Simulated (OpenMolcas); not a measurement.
# AlNH2Cl (SMILES [NH2][Al][Cl]): a chain of runs

Wanted: the energy (ROHF/ANO-RCC-MB), then the energy (CASSCF(3,3)/ANO-RCC-VDZP), then the energy along one coordinate (CASPT2(3,3)/ANO-RCC-VDZP), then an energy scan (SC-NEVPT2(3,3)/ANO-RCC-VDZP), then an energy scan (MC-PDFT[tPBE](3,3)/ANO-RCC-VDZP) of AlNH2Cl. 

The calculation is run with OpenMolcas 26.06.

**1. The molecule**

AlNH2Cl: 5 atoms, total charge 0, spin state doublet. SMILES: `[NH2][Al][Cl]`. The coordinates come from a PBE0-D4/def2-TZVP relaxation. This is one conformer, not always the lowest.

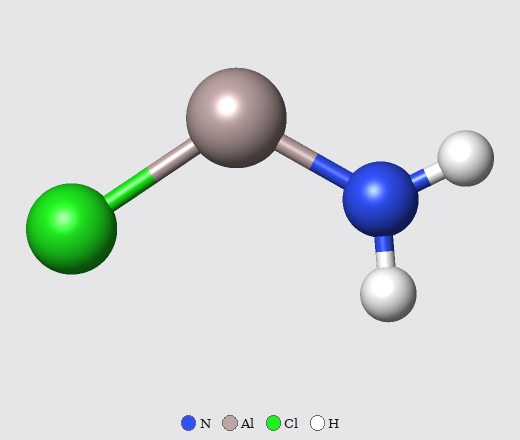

Viewed from a chosen angle; nitrogen blue, aluminium light grey, chlorine green, hydrogen white.

**2. A single-point energy at ROHF/ANO-RCC-MB (DKH2) (run 1)**

Contents of coord.xyz:

```xyz
5

N     -0.549400     0.461700    -0.232000
Al     0.402600    -0.291600     1.049100
Cl     1.907000    -1.649700     0.440800
H     -1.293600     1.123300    -0.083500
H     -0.416600     0.282700    -1.215900
```

Contents of step1.input:

```
* AlClH2N Hartree-Fock

&gateway
  coord=coord.xyz
  basis=ANO-RCC-MB
  group=NoSym

&seward

&scf
  uhf
  spin=2
  prorbitals=0

&rasscf
  fileorb=$Project.UnaOrb
  spin=2
  nactel=1 0 0
  inactive=19
  ras2=1
  outorbitals=Canonical
  orblisting=Nothing
```

Command:

```sh
$ export MOLCAS_MEM=1860
$ pymolcas step1.input > step1.log
```

Output, cut to the lines that bear on the results:

```text
--- Start Module: gateway ---
[...]
--- Stop Module: gateway /rc=_RC_ALL_IS_WELL_ ---
[...]
      Basis functions           25
[...]
--- Start Module: scf ---
[...]
       Convergence after  12 Iterations
[...]
::    Total SCF energy                               -758.8664917645
[...]
      Total spin, S                                     0.5019369669
[...]
--- Stop Module: scf /rc=_RC_ALL_IS_WELL_ ---
--- Start Module: rasscf ---
[...]
      Number of active orbitals                  1
[...]
      Spin quantum number                      0.5
[...]
      Active orbitals                            1
[...]
      Number of CSFs                             1
[...]
      Number of root(s) required                 1
[...]
      Convergence after  7 iterations
[...]
      printout of CI-coefficients larger than  0.05 for root  1
      energy=    -758.865966
      conf/sym  1     Coeff  Weight
             1  u   1.00000 1.00000
      Natural orbitals and occupation numbers for root  1
      sym 1:   1.000000
      ************************************************************************************************************************
      *                                                    Final results                                                     *
[...]
::    RASSCF root number  1 Total energy:   -758.86596619
[...]
      Total electronic charge=   39.000000
      Total            charge=   -0.000000
[...]
      Dipole Moment (debye):
      Origin of the operator (angstrom)=    0.8738   -0.7397    0.5023
                   X= -2.7743E+00               Y=  2.4689E+00               Z=  5.6905E-01           Total=  3.7571E+00
      Quadrupole Moment (debye*angstrom):
[...]
--- Stop Module: rasscf /rc=_RC_ALL_IS_WELL_ ---
[...]
```

Wall time 2 s (1 thread of AMD EPYC 9R45 (Zen 5), shared host); peak memory 0.38 GiB.

**3. The energy at CASSCF(3,3)/ANO-RCC-VDZP (DKH2) (run 2)**

coord.xyz is that of step 2.

Contents of step2.inp:

```
>>> EXPORT MOLCAS_PRINT=2
&GATEWAY
COORD = coord.xyz
BASIS = ANO-RCC-MB
GROUP = NoSym
&SEWARD
&RASSCF
FILEORB = $CurrDir/step1.RasOrb
ALTER = 2
1 17 19
1 21 22
SPIN = 2
NACTEL = 3 0 0
INACTIVE = 18
RAS2 = 3
ORBLISTING = Nothing
>>> COPY $Project.RunFile RUNFIL1
>>> COPY $Project.RasOrb INPORB
&GATEWAY
COORD = coord.xyz
BASIS = ANO-RCC-VDZP
GROUP = NoSym
&SEWARD
>>> COPY $Project.RunFile RUNFIL2
&EXPBAS
&RASSCF
FILEORB = $Project.ExpOrb
SPIN = 2
NACTEL = 3 0 0
INACTIVE = 18
RAS2 = 3
ORBLISTING = Nothing
ORBAPPEAR = Compact
```

Command:

```sh
$ export MOLCAS_MEM=1860
$ pymolcas step2.inp > step2.log
```

Output, cut to the lines that bear on the results:

```text
--- Start Module: gateway ---
[...]
      Basis functions           25
[...]
      Number of active orbitals                  3
[...]
      Spin quantum number                      0.5
[...]
      Active orbitals                            3
[...]
      Number of CSFs                             8
[...]
      Number of root(s) required                 1
[...]
      Convergence after 28 iterations
[...]
      printout of CI-coefficients larger than  0.05 for root  1
      energy=    -758.870589
      conf/sym  111     Coeff  Weight
             1  2u0   0.99762 0.99525
             8  0u2   0.05565 0.00310
      Natural orbitals and occupation numbers for root  1
      sym 1:   1.991088   1.000763   0.008149
      ************************************************************************************************************************
      *                                                    Final results                                                     *
[...]
::    RASSCF root number  1 Total energy:   -758.87058917
[...]
      Basis functions           60
[...]
      Convergence after 22 iterations
[...]
::    RASSCF root number  1 Total energy:   -759.04007139
[...]
      Total electronic charge=   39.000000
      Total            charge=   -0.000000
[...]
```

Run time: 6 s. Hardware: 1 thread of AMD EPYC 9R45 (Zen 5), shared host; peak memory 0.41 GiB.

(Part 1 of 4 ends here.)
